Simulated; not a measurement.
## C₆F₆: geometry relaxation

System: C₆F₆.
Method: RKS PBE0-D4/def2-TZVPD.

Figures and captions count atoms from 1; the log counts them from 0 in places.

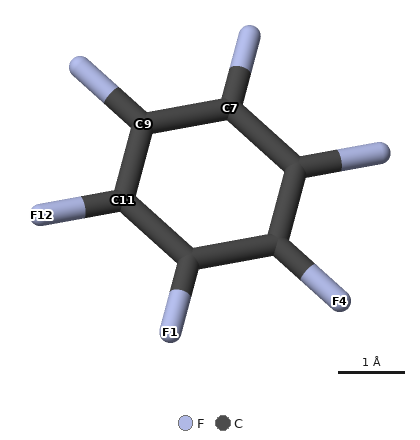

Figure 1. The structure as given in the input (stick view, seen at a tilt; atoms are numbered from 1 in the order of the input). Bond lengths as drawn: C–C 1.40 Å and C–F 1.34 Å.

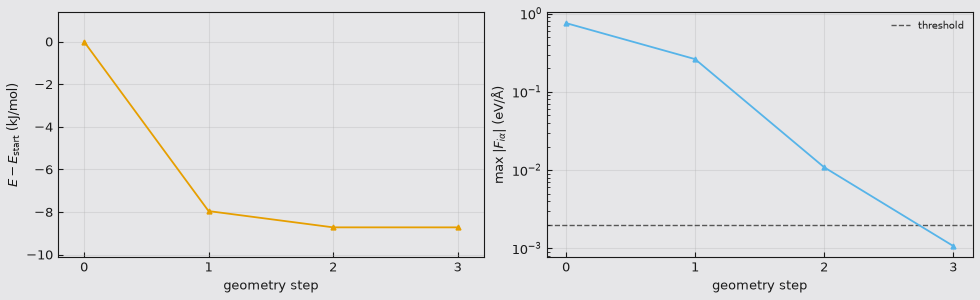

Figure 2. Progress of the relaxation, step by step (the first geometry is step 0 here and step 1 in the log).

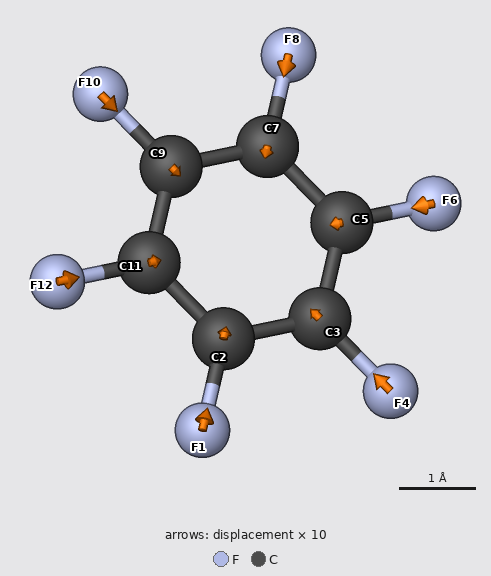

Figure 3. The starting structure with the displacements as orange arrows, magnified 10 times (ball-and-stick view, seen at a tilt). The two geometries are laid on each other by the best rigid fit. The largest moves after the best rigid fit, 0.034 Å, are those of F1, F4, F6, F8, F10 and F12. By element the largest moves are F 0.034 Å, C 0.019 Å. Distances before and after: C2–C11 1.404 → 1.386 Å, C11–F12 1.337 → 1.322 Å. Over 3 geometry steps the energy falls by 8.72 kJ/mol. The largest force component goes from 0.76 to 0.0011 eV/Å. (Atoms are counted from 1 in the order of the input.)

The input and output of the run follow.

### Input
```yaml
crystal:
  periodic: [false, false, false]
  atoms:
    - { symbol: F, position_ang: [-2.66269874, -0.65096095, 0.01306868] }
    - { symbol: C, position_ang: [-1.36394776, -0.33343588, 0.00689516] }
    - { symbol: C, position_ang: [-0.97048796, 1.01195932, -0.07583427] }
    - { symbol: F, position_ang: [-1.89459905, 1.9754759, -0.14842526] }
    - { symbol: C, position_ang: [0.393508, 1.34543302, -0.08229429] }
    - { symbol: F, position_ang: [0.76814715, 2.62647186, -0.16103623] }
    - { symbol: C, position_ang: [1.36404621, 0.33351487, -0.00602514] }
    - { symbol: F, position_ang: [2.66279577, 0.65104527, -0.01215449] }
    - { symbol: C, position_ang: [0.97058755, -1.01188229, 0.07665939] }
    - { symbol: F, position_ang: [1.89469541, -1.97540021, 0.14927264] }
    - { symbol: C, position_ang: [-0.39340909, -1.34535654, 0.08311971] }
    - { symbol: F, position_ang: [-0.7680475, -2.62639436, 0.1618841] }
basis:
  gaussian: { orbitals: def2-TZVPD }
hamiltonian:
  xc: pbe0
  dispersion: d4
relax:
  f_tol: 0.002
  max_steps: 150
```

Run as:
```bash
dft run input.yaml --threads 8 --pin off --max-ram 22528MiB --backend cpu --events-out ev --progress --plain --runs-dir out
```

### The program's output
```
The last accepted step is kept in [file] (removed where the run ends without a failure and the disk answers)
Engine: dft, x86_64-unknown-linux-gnu
Functional definition: PBE0
  parameter a = 0.25
  parameter kappa = 0.804
  parameter beta = 0.06672455060314922
  exchange = (1 - a)*pbe_x(kappa = kappa, mu = beta*pi^2/3) + a*exact_x
  correlation = pbe_c(beta = beta)
2226 factors; their error is unknown
mean field evaluation 1: about -22504.9853 eV, gradient 4.3e1 eV
mean field evaluation 2: about -22506.6634 eV, gradient 2.9e1 eV
mean field evaluation 4: about -22507.9862 eV, gradient 5.8e-1 eV
mean field evaluation 8: about -22508.0360 eV, gradient 4.5e-2 eV
mean field evaluation 16: about -22508.0360 eV, gradient 3.4e-6 eV
mean field -22508.03601156 eV, -827.1550669299 hartree, gradient 4.2e-6 eV, S^2 0.000000; 0 other end points of the search recorded, 0 dependent functions left out
the calculation of the forces begins
reference -22508.03607052 eV, -827.1550690969 hartree; 45, 45 occupied and 417, 417 virtual orbitals, 2226 factors
relax step   1: F+E_penalty+E_count = -22508.34624854 eV  Δ(F+E_penalty+E_count) = +0.000e0 eV  max|allowed force component| = 7.563e-1 eV/Å  Δτ_max = 0.0000 Å  (33 SCF iters, accepted)
these checks for a lower state are left out or cut short: starts, cluster_reference, orbital_swaps, neighbouring_geometries, increment
2226 factors; their error is unknown
mean field -22508.11590395 eV, -827.1580029212 hartree, gradient 1.7e-5 eV, S^2 0.000000; 0 other end points of the search recorded, 0 dependent functions left out
the calculation of the forces begins
reference -22508.11596247 eV, -827.1580050718 hartree; 45, 45 occupied and 417, 417 virtual orbitals, 2226 factors
relax step   2: F+E_penalty+E_count = -22508.42867965 eV  Δ(F+E_penalty+E_count) = -8.243e-2 eV  max|allowed force component| = 2.619e-1 eV/Å  Δτ_max = 0.0236 Å  (34 SCF iters, accepted)
these checks for a lower state are left out or cut short: starts, cluster_reference, orbital_swaps, neighbouring_geometries, increment
2226 factors; their error is unknown
mean field evaluation 32: about -22508.1228 eV, gradient 1.7e-5 eV
mean field -22508.12280082 eV, -827.1582563765 hartree, gradient 1.7e-5 eV, S^2 0.000000; 0 other end points of the search recorded, 0 dependent functions left out
the calculation of the forces begins
reference -22508.12285914 eV, -827.1582585196 hartree; 45, 45 occupied and 417, 417 virtual orbitals, 2226 factors
relax step   3: F+E_penalty+E_count = -22508.43659943 eV  Δ(F+E_penalty+E_count) = -7.920e-3 eV  max|allowed force component| = 1.087e-2 eV/Å  Δτ_max = 0.0101 Å  (33 SCF iters, accepted)
these checks for a lower state are left out or cut short: starts, cluster_reference, orbital_swaps, neighbouring_geometries, increment
2226 factors; their error is unknown
mean field -22508.12284178 eV, -827.1582578820 hartree, gradient 1.3e-5 eV, S^2 0.000000; 0 other end points of the search recorded, 0 dependent functions left out
the calculation of the forces begins
reference -22508.12290010 eV, -827.1582600252 hartree; 45, 45 occupied and 417, 417 virtual orbitals, 2226 factors
relax step   4: F+E_penalty+E_count = -22508.43660837 eV  Δ(F+E_penalty+E_count) = -8.948e-6 eV  max|allowed force component| = 1.073e-3 eV/Å  Δτ_max = 0.0002 Å  (35 SCF iters, accepted)
2226 factors; their error is unknown
mean field evaluation 64: about -22508.1228 eV, gradient 1.2e-4 eV
mean field -22508.12284178 eV, -827.1582578820 hartree, gradient 1.3e-5 eV, S^2 0.000000; 1 other end points of the search recorded, 0 dependent functions left out
the calculation of the forces begins
reference -22508.12290010 eV, -827.1582600252 hartree; 45, 45 occupied and 417, 417 virtual orbitals, 2226 factors
Total energy: -22508.43666669 eV, -827.1697907347 hartree
Atom 0 at    -2.630127    -0.642996     0.012885 Å, force     0.000554     0.000138    -0.000008 eV/Å
Atom 1 at    -1.345844    -0.329010     0.006801 Å, force    -0.001063    -0.000261     0.000024 eV/Å
Atom 2 at    -0.957607     0.998531    -0.074807 Å, force    -0.000777     0.000799    -0.000070 eV/Å
Atom 3 at    -1.871421     1.951311    -0.146601 Å, force     0.000400    -0.000415     0.000034 eV/Å
Atom 4 at     0.388286     1.327579    -0.081181 Å, force     0.000324     0.001072    -0.000075 eV/Å
Atom 5 at     0.758746     2.594345    -0.159058 Å, force    -0.000166    -0.000553     0.000036 eV/Å
Atom 6 at     1.345942     0.329088    -0.005948 Å, force     0.001063     0.000263     0.000014 eV/Å
Atom 7 at     2.630225     0.643077    -0.012029 Å, force    -0.000554    -0.000139    -0.000003 eV/Å
Atom 8 at     0.957706    -0.998452     0.075662 Å, force     0.000777    -0.000800     0.000051 eV/Å
Atom 9 at     1.871517    -1.951235     0.147456 Å, force    -0.000400     0.000415    -0.000029 eV/Å
Atom 10 at    -0.388187    -1.327501     0.082037 Å, force    -0.000324    -0.001073     0.000057 eV/Å
Atom 11 at    -0.758647    -2.594267     0.159913 Å, force     0.000166     0.000553    -0.000031 eV/Å
Dipole moment:     0.000000    -0.000000    -0.000000 e Å
```

### Trajectory as extended XYZ (Å, eV, eV/Å), 4 frames, from step=1 to step=4
```
12
Properties=species:S:1:pos:R:3:forces:R:3 step=1 energy=-22508.34625
F    -2.6627   -0.6510    0.0131    0.7563   0.1849  -0.0036
C    -1.3639   -0.3334    0.0069    0.1836   0.0449  -0.0010
C    -0.9705    1.0120   -0.0758    0.1307  -0.1361   0.0104
F    -1.8946    1.9755   -0.1484    0.5382  -0.5611   0.0423
C     0.3935    1.3454   -0.0823   -0.0530  -0.1810   0.0112
F     0.7681    2.6265   -0.1610   -0.2182  -0.7460   0.0458
C     1.3640    0.3335   -0.0060   -0.1836  -0.0449   0.0007
F     2.6628    0.6510   -0.0122   -0.7563  -0.1849   0.0036
C     0.9706   -1.0119    0.0767   -0.1307   0.1361  -0.0101
F     1.8947   -1.9754    0.1493   -0.5382   0.5611  -0.0423
C    -0.3934   -1.3454    0.0831    0.0530   0.1810  -0.0110
F    -0.7680   -2.6264    0.1619    0.2182   0.7460  -0.0459
12
Properties=species:S:1:pos:R:3:forces:R:3 step=2 energy=-22508.42868
F    -2.6397   -0.6453    0.0129    0.2619   0.0640  -0.0013
C    -1.3505   -0.3301    0.0068   -0.0076  -0.0019   0.0001
C    -0.9609    1.0020   -0.0751   -0.0056   0.0057  -0.0005
F    -1.8783    1.9584   -0.1471    0.1865  -0.1944   0.0147
C     0.3896    1.3321   -0.0815    0.0023   0.0076  -0.0005
F     0.7615    2.6038   -0.1596   -0.0756  -0.2585   0.0159
C     1.3506    0.3302   -0.0060    0.0076   0.0019   0.0000
F     2.6398    0.6454   -0.0121   -0.2619  -0.0641   0.0012
C     0.9610   -1.0019    0.0759    0.0056  -0.0057   0.0004
F     1.8784   -1.9584    0.1480   -0.1865   0.1944  -0.0146
C    -0.3895   -1.3320    0.0823   -0.0023  -0.0076   0.0004
F    -0.7614   -2.6037    0.1605    0.0756   0.2585  -0.0159
12
Properties=species:S:1:pos:R:3:forces:R:3 step=3 energy=-22508.43660
F    -2.6299   -0.6429    0.0129   -0.0011  -0.0003   0.0000
C    -1.3456   -0.3290    0.0068   -0.0109  -0.0027   0.0000
C    -0.9574    0.9984   -0.0748   -0.0078   0.0081  -0.0006
F    -1.8713    1.9511   -0.1466   -0.0008   0.0008  -0.0001
C     0.3882    1.3274   -0.0812    0.0032   0.0108  -0.0006
F     0.7587    2.5941   -0.1590    0.0003   0.0011  -0.0001
C     1.3457    0.3290   -0.0059    0.0109   0.0027  -0.0001
F     2.6300    0.6430   -0.0120    0.0011   0.0003   0.0000
C     0.9575   -0.9983    0.0756    0.0078  -0.0081   0.0006
F     1.8713   -1.9511    0.1474    0.0008  -0.0008   0.0001
C    -0.3881   -1.3273    0.0820   -0.0032  -0.0108   0.0007
F    -0.7586   -2.5940    0.1599   -0.0003  -0.0011   0.0001
12
Properties=species:S:1:pos:R:3:forces:R:3 step=4 energy=-22508.43661
F    -2.6301   -0.6430    0.0129    0.0006   0.0001   0.0000
C    -1.3458   -0.3290    0.0068   -0.0011  -0.0003   0.0000
C    -0.9576    0.9985   -0.0748   -0.0008   0.0008  -0.0001
F    -1.8714    1.9513   -0.1466    0.0004  -0.0004   0.0000
C     0.3883    1.3276   -0.0812    0.0003   0.0011  -0.0001
F     0.7587    2.5943   -0.1591   -0.0002  -0.0006   0.0000
C     1.3459    0.3291   -0.0059    0.0011   0.0003   0.0000
F     2.6302    0.6431   -0.0120   -0.0006  -0.0001   0.0000
C     0.9577   -0.9985    0.0757    0.0008  -0.0008   0.0001
F     1.8715   -1.9512    0.1475   -0.0004   0.0004   0.0000
C    -0.3882   -1.3275    0.0820   -0.0003  -0.0011   0.0001
F    -0.7586   -2.5943    0.1599    0.0002   0.0006   0.0000
```

### Results in brief

- outcome: converged
- total energy: −22508.4367 eV
- mean-field energy: −22508.1229 eV
- SCF solution under orbital rotations: stable
- largest force (length of the vector) at the end: 0.001 eV/Å
- hardware: 8 threads of Intel Xeon @ 2.50GHz (Skylake/Cascade Lake), 189 GiB of memory available, shared host
- wall time: 2.4 min (CPU time 18 min)
- peak memory: 3 GiB
